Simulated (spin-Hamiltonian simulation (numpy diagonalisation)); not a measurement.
# Which parameter changed? EPR of a silicon-centred radical

Both are simulated powder spectra of a silicon-centred radical at 9.8 GHz, from spin Hamiltonians that differ in one respect. Spectrum 1 has spin S = 1/2; g⊥ = 2.0078 and g∥ = 2.0013; A⊥(²⁹Si) = −475 MHz and A∥(²⁹Si) = −660 MHz for the 4.7 % of Si atoms that are ²⁹Si.

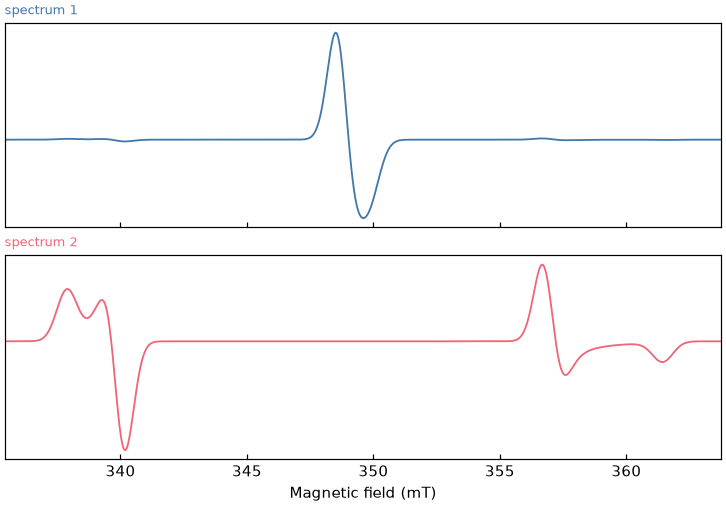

**What was changed for spectrum 2?**

One sample has natural isotopes, the other (second curve) is enriched in ²⁹Si, whose nuclear spin is 1/2. In the enriched sample the intensity moves into the two hyperfine components. Neighbouring atoms are taken to have no nuclear spin in either spectrum.
